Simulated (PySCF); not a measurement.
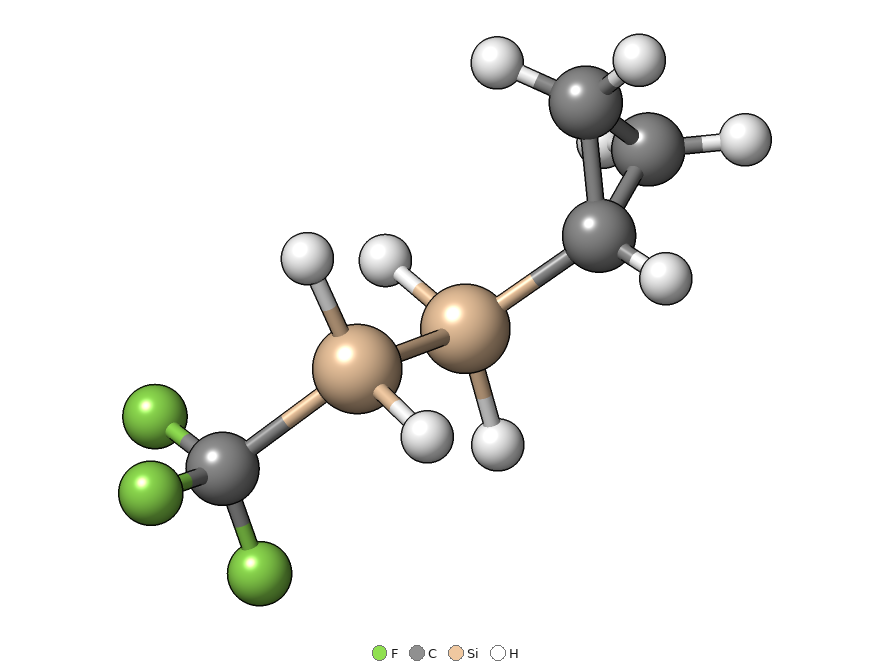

The picture comes from a calculation with PySCF.

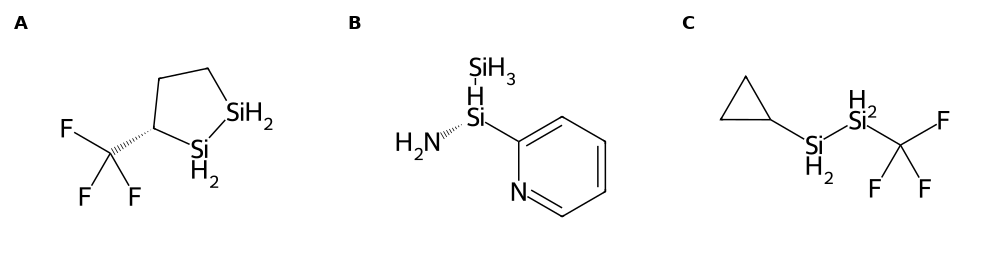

### The first picture shows one of the molecules drawn in the second. Which?

C, `FC(F)(F)[SiH2][SiH2]C1CC1`.

Cost: 3 timed runs behind this (inputs of 18 to 19 atoms) needed 2.3 to 5.5 min of wall time each, on one thread of Arm Neoverse V1 or Arm Neoverse V2. The hosts were shared, so the times are rough.
